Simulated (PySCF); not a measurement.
**What a change does: NMR shielding calculation on C3H6F2Si**

System: C3H6F2Si.
Method of run 1: GIAO PBE0/pcSseg-1 NMR shielding, non-relativistic, gas phase (PySCF 2.14.0).

The geometry comes from this level: GFN2-xTB, dihedral held. Text and figures count atoms from 1; the logs count them from 0 in places.

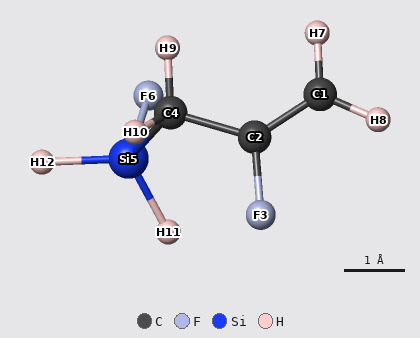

Fig. 1: The structure as given in the input (ball-and-stick view, seen at a tilt; atoms are numbered from 1 in the order of the input).

## Input, run 1
```
{"job": {"kind": "nmr", "xc": "PBE0", "basis": "pcSseg-1", "pop": false}, "charge": 0, "multiplicity": 1}
C      2.062578     0.146007    -0.206572
C      0.960564    -0.532565     0.050000
F      0.848008    -1.807232    -0.410129
C     -0.255165    -0.084990     0.776058
Si    -1.721293     0.215611    -0.416191
F     -1.611777     1.761810    -0.857547
H      2.176815     1.155708     0.137789
H      2.871609    -0.289804    -0.763811
H     -0.027849     0.826143     1.327087
H     -0.527641    -0.857859     1.496733
H     -1.624984    -0.548418    -1.645302
H     -2.989545     0.114849     0.289087
```

The first line tells a small driver script what to run in PySCF; the rest is the geometry in Å.

Command:
```bash
OMP_NUM_THREADS=1 python <driver script> task.json out
```

Hardware: 1 CPU thread, shared host.

## Output (run 1)
```
coarse grid: 10776 points
cycle   1  E = -606.5040538480  dE =  5.561e-01  |g| = 7.240e-01  |ddm| = 3.036e+00
cycle   2  E = -606.4126862138  dE =  9.137e-02  |g| = 1.058e+00  |ddm| = 1.245e+00
cycle   3  E = -606.5956526470  dE = -1.830e-01  |g| = 9.799e-02  |ddm| = 7.729e-01
cycle   4  E = -606.5976093422  dE = -1.957e-03  |g| = 3.404e-02  |ddm| = 1.085e-01
cycle   5  E = -606.5978467274  dE = -2.374e-04  |g| = 1.112e-02  |ddm| = 3.071e-02
cycle   6  E = -606.5978706785  dE = -2.395e-05  |g| = 3.513e-03  |ddm| = 1.048e-02
cycle   7  E = -606.5978736422  dE = -2.964e-06  |g| = 5.348e-04  |ddm| = 3.032e-03
final grid: 100992 points
cycle   8  E = -606.6443602316  dE = -2.611e-05  |g| = 6.539e-03  |ddm| = 1.742e-02
cycle   9  E = -606.6443540859  dE =  6.146e-06  |g| = 8.839e-03  |ddm| = 1.126e-02
cycle  10  E = -606.6443699956  dE = -1.591e-05  |g| = 9.913e-04  |ddm| = 6.396e-03
cycle  11  E = -606.6443701530  dE = -1.574e-07  |g| = 1.524e-04  |ddm| = 7.860e-04
cycle  12  E = -606.6443701567  dE = -3.774e-09  |g| = 3.930e-05  |ddm| = 1.251e-04
cycle  13  E = -606.6443701570  dE = -2.799e-10  |g| = 1.423e-05  |ddm| = 3.956e-05
converged SCF energy = -606.6443701570

GIAO shielding tensors (ppm)
atom      isotropic    diamagn.    paramagn.     s11        s22        s33       span
  0 C       91.697     257.437    -165.740     -6.116    123.982    157.225    163.340
  1 C       12.928     252.406    -239.477    -94.851     63.637     70.000    164.851
  2 F      255.437     476.801    -221.364    155.577    285.179    325.554    169.977
  3 C      160.404     255.044     -94.640    148.578    157.621    175.014     26.435
  4 Si     342.348     877.133    -534.786    298.984    328.790    399.268    100.283
  5 F      394.568     469.214     -74.647    364.400    385.989    433.313     68.913
  6 H       27.199      32.066      -4.866     24.951     25.640     31.007      6.056
  7 H       26.916      29.678      -2.762     23.902     25.232     31.616      7.714
  8 H       29.557      31.935      -2.379     26.202     28.635     33.833      7.631
  9 H       29.894      30.505      -0.611     25.905     28.506     35.270      9.365
 10 H       26.496      28.777      -2.281     23.065     25.744     30.680      7.615
 11 H       26.489      28.154      -1.665     22.912     25.069     31.487      8.575
```

The input of run 2 differs as follows (lines with − go, lines with + come):
```diff
-C      2.062578     0.146007    -0.206572
-C      0.960564    -0.532565     0.050000
-F      0.848008    -1.807232    -0.410129
-C     -0.255165    -0.084990     0.776058
-Si    -1.721293     0.215611    -0.416191
-F     -1.611777     1.761810    -0.857547
-H      2.176815     1.155708     0.137789
-H      2.871609    -0.289804    -0.763811
-H     -0.027849     0.826143     1.327087
-H     -0.527641    -0.857859     1.496733
-H     -1.624984    -0.548418    -1.645302
-H     -2.989545     0.114849     0.289087
+C      2.118006     0.117404    -0.150022
+C      0.965005    -0.502478     0.011643
+F      0.789102    -1.723751    -0.563098
+C     -0.243573    -0.039321     0.736409
+Si    -1.734221     0.202528    -0.437684
+F     -2.612212     1.380197     0.228253
+H      2.291226     1.079941     0.291236
+H      2.914856    -0.324790    -0.719752
+H     -0.012161     0.893347     1.249498
+H     -0.501209    -0.781113     1.495674
+H     -1.326660     0.732041    -1.728615
+H     -2.603176    -0.960416    -0.480970
```

How does run 2 compare with run 1?

With the same method and basis, run 2 lies 0.27 kcal/mol lower. The HOMO goes from −7.34 to −7.44 eV. The LUMO goes from 0.19 to 0.10 eV. The dipole moment goes from 1.35 to 0.82 D. Of all shieldings, the largest change is that of Si5, by −4.9 ppm. The number of SCF iterations is the same.

## Output (run 2)
```
coarse grid: 10776 points
cycle   1  E = -606.5051503226  dE =  5.538e-01  |g| = 7.226e-01  |ddm| = 3.040e+00
cycle   2  E = -606.4149800527  dE =  9.017e-02  |g| = 1.055e+00  |ddm| = 1.254e+00
cycle   3  E = -606.5957641612  dE = -1.808e-01  |g| = 9.821e-02  |ddm| = 7.805e-01
cycle   4  E = -606.5977687769  dE = -2.005e-03  |g| = 3.305e-02  |ddm| = 1.079e-01
cycle   5  E = -606.5979967241  dE = -2.279e-04  |g| = 1.100e-02  |ddm| = 3.046e-02
cycle   6  E = -606.5980204737  dE = -2.375e-05  |g| = 3.483e-03  |ddm| = 1.047e-02
cycle   7  E = -606.5980233776  dE = -2.904e-06  |g| = 5.558e-04  |ddm| = 3.037e-03
final grid: 100992 points
cycle   8  E = -606.6447928183  dE = -2.652e-05  |g| = 6.862e-03  |ddm| = 1.709e-02
cycle   9  E = -606.6447858974  dE =  6.921e-06  |g| = 9.355e-03  |ddm| = 1.195e-02
cycle  10  E = -606.6448036025  dE = -1.771e-05  |g| = 1.046e-03  |ddm| = 6.769e-03
cycle  11  E = -606.6448037813  dE = -1.788e-07  |g| = 1.565e-04  |ddm| = 8.392e-04
cycle  12  E = -606.6448037851  dE = -3.764e-09  |g| = 4.424e-05  |ddm| = 1.243e-04
cycle  13  E = -606.6448037855  dE = -3.555e-10  |g| = 1.543e-05  |ddm| = 4.341e-05
converged SCF energy = -606.6448037855

GIAO shielding tensors (ppm)
atom      isotropic    diamagn.    paramagn.     s11        s22        s33       span
  0 C       91.842     257.092    -165.251     -5.649    125.047    156.127    161.776
  1 C       12.253     253.297    -241.043    -95.477     64.273     67.963    163.440
  2 F      255.485     477.185    -221.700    148.757    284.377    333.320    184.563
  3 C      161.391     254.136     -92.744    137.871    156.851    189.452     51.581
  4 Si     337.402     876.640    -539.237    300.151    322.360    389.696     89.544
  5 F      391.168     467.001     -75.833    365.618    376.797    431.089     65.470
  6 H       27.242      31.876      -4.634     24.961     25.716     31.050      6.089
  7 H       26.939      29.650      -2.712     23.891     25.290     31.635      7.744
  8 H       29.688      32.107      -2.419     25.763     29.207     34.094      8.331
  9 H       29.195      30.147      -0.951     25.757     27.784     34.045      8.288
 10 H       26.562      28.988      -2.425     23.240     25.990     30.458      7.219
 11 H       26.357      28.388      -2.031     22.694     25.422     30.955      8.261
```

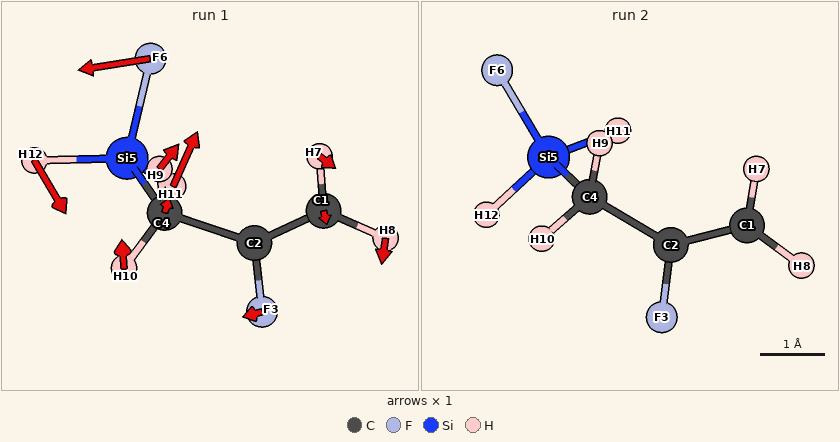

Fig. 2: The two input geometries at one scale (ball-and-stick view, seen at a tilt). The red arrows on the first give the shifts of the atoms after the best rigid fit, at true length. F6 moves most after the best rigid fit: 1.17 Å. Largest moves by element: F 1.17 Å, H 1.12 Å, C 0.27 Å, Si 0.04 Å.

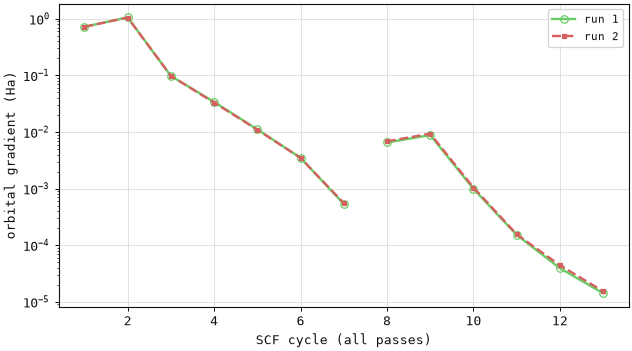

Fig. 3: Convergence of the two runs: orbital gradient against the SCF cycle. A break in a curve parts two SCF passes (coarse and final grid). Run 1 takes 13 cycles in all, and run 2 takes 13.

## The two runs side by side

| quantity | run 1 | run 2 |
| --- | --- | --- |
| outcome | converged | converged |
| total energy (hartree) | −606.644370 | −606.644804 |
| HOMO (eV) | −7.34 | −7.44 |
| LUMO (eV) | 0.19 | 0.10 |
| dipole moment (D) | 1.35 | 0.82 |
| shielding of C1 (ppm) | 91.7 | 91.8 |
| shielding of C2 (ppm) | 12.9 | 12.3 |
| shielding of C4 (ppm) | 160.4 | 161.4 |
| shielding of Si5 (ppm) | 342.3 | 337.4 |
| shielding of F6 (ppm) | 394.6 | 391.2 |
| shielding of H10 (ppm) | 29.9 | 29.2 |
| shielding of H12 (ppm) | 26.5 | 26.4 |
| SCF iterations | 13 | 13 |
| basis functions | 139 | 139 |
| wall time (shared host) | 27 s | 19 s |

Hardware used for the timed runs behind this: one thread of Arm Neoverse N1. The machines were shared with other jobs.
